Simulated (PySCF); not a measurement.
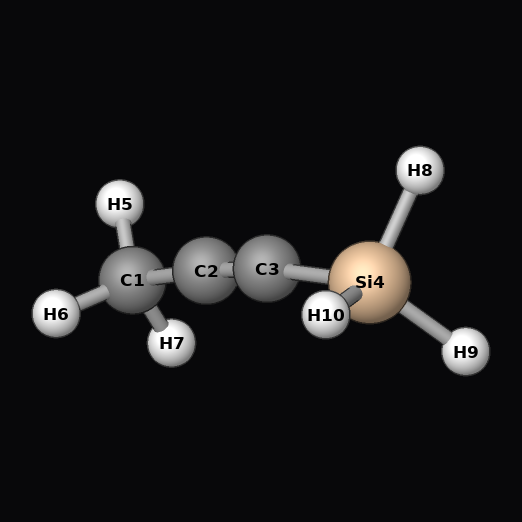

The questions are on isotropic NMR shieldings of the C atoms. Geometry: a distorted geometry made from a computed GFN2-xTB structure, not a minimum. Level of theory: GIAO PBE0/pcSseg-1 NMR shielding, non-relativistic, gas phase (PySCF 2.14.0).

List the isotropic NMR shieldings of the C atoms.

```csv
atom,σ (ppm)
C1,176.0
C2,64.3
C3,107.6
```

Timing: the PBE0/pcSseg-1 NMR shielding run behind this (10 atoms in its input) took 13 s of wall time on one thread (processor not recorded).
